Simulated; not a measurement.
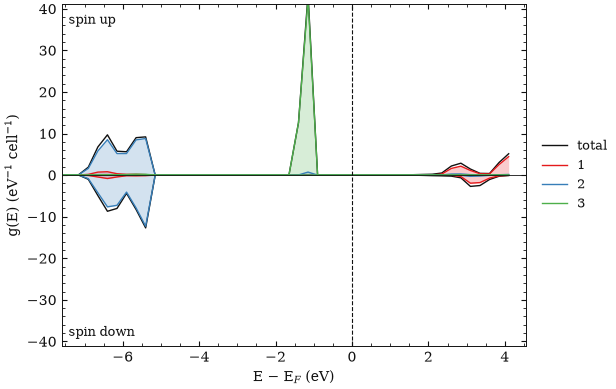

Density of states. Energies are counted from the Fermi level. The partial curves are projected on Löwdin-orthogonalised atomic shells. Spin-down states are drawn negative.

Structure: EuF$_{2}$, space group Fm-3m (No. 225), 6 atoms in the cell, a structure borrowed from another compound.

DFT with PBE, PAW plane waves, Ueff = 4.95 eV on Eu f, spin-polarised, 6×6×4 k mesh, 420 eV cutoff, Gaussian smearing of 0.024 eV.

Assign each number in the legend. The candidates: Eu 4f, Eu 5d, F 2p.

1 is Eu 5d; 2 is F 2p; 3 is Eu 4f.

Metal or insulator, going by the density of states?

There is a gap; over the k points computed it is 2.06 eV.

The structure was built from a prototype or by substitution, so it need not be a known phase. Spin-orbit coupling is left out, which matters for Eu.

The run behind this (6 atoms in its input) took 60 s on one thread (processor not recorded). The program was a development build.
